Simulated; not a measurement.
RaF2 (slab)

Input file:

```
crystal:
  lattice:
    - [4.5556714245, 0.0, 0.0]
    - [-2.2778357122, 3.9453271849, 0.0]
    - [0.0, 0.0, 25.2291478903]
  atoms:
    - { symbol: F, position: [0.6666666667, 0.3333333333, 0.2972752006], spin: 1.0 }
    - { symbol: F, position: [0.0, 0.0, 0.3709933095] }
    - { symbol: Ra, position: [0.6666666667, 0.3333333333, 0.4078523639] }
    - { symbol: F, position: [0.3333333333, 0.6666666667, 0.4447114183] }
    - { symbol: F, position: [0.6666666667, 0.3333333333, 0.5184295272] }
    - { symbol: Ra, position: [0.3333333333, 0.6666666667, 0.5552885817] }
    - { symbol: F, position: [0.0, 0.0, 0.5921476361] }
    - { symbol: F, position: [0.3333333333, 0.6666666667, 0.665865745], spin: 1.0 }
    - { symbol: Ra, position: [0.0, 0.0, 0.7027247994], spin: 1.0 }
basis:
  ecutwfc: 600
  ecutrho_ratio: 5
kpoints:
  mp_grid: { grid: [6, 6, 1] }
hamiltonian:
  xc: pbe
scf:
  occupations: { method: gaussian, width: 0.05 }
output:
  forces: true
  stress: true
  eigenvalues: true
  populations: true
  write_density: true
  write_potential: true
  elf: true
  volumetric_format: npy
magnetization:
  spin_polarized: true
efield:
  axis: 3
  dipole_correction: true
  ramp_width: 0.04
```

Launched as:

```sh
dft run input.yaml --threads 2 --pin off --max-ram 5632MiB --backend cpu --events-out ev --progress --plain --runs-dir out
```

Built by placing these elements on a known structure type; not relaxed (largest force 1.9 eV/Å); spin-polarised.

Theory: DFT PBE, scalar-relativistic, plane waves, PAW.

The density is the valence pseudo-density of a PAW calculation; it isn't the true density close to the nuclei.

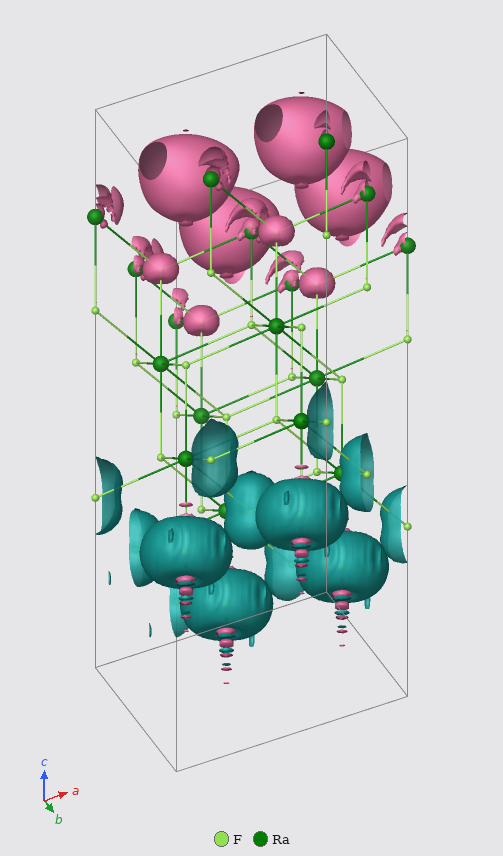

Figure 1. Isosurfaces of the spin density (up minus down) at +0.005 (teal) and −0.005 e/Å³ (pink), seen at an oblique angle. Sticks mark near contacts.

Describe the spin distribution.

The largest spin moments sit on F: +0.7 μB in one cell of 9 atoms: a single local moment. The cell of the calculation (9 atoms) carries 0.6 μB of net spin moment.

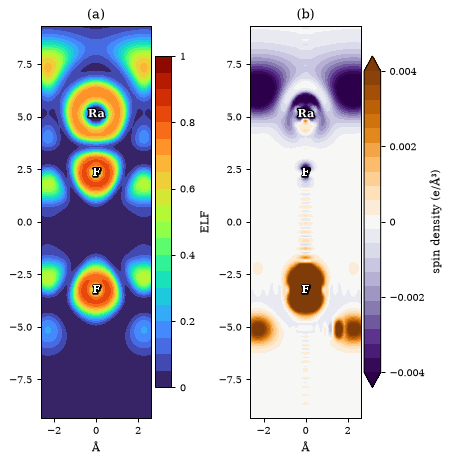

Figure 2. (a) electron localisation function; (b) spin density (up minus down) on the (100) plane of the calculation cell, a cut from vacuum to vacuum.

What does the map show?

The section cuts through F and Ra sites.
Ra–F (2.79 Å): the ELF is about 0.20 at the midpoint: no shared electron pair shows on this line.
The features right at Ra lie inside the PAW spheres, where the map follows smoothed inner orbitals and isn't to be read closely.

Does the calculation make it a metal, or give it a gap?

It is gapless in this calculation (a metal or semimetal).

The PBE single point behind this (9 atoms in its input) took 1.8 min on 2 threads of Arm Neoverse V2, with a peak memory of 2 GiB. The host was shared with other jobs. The program was a development build.
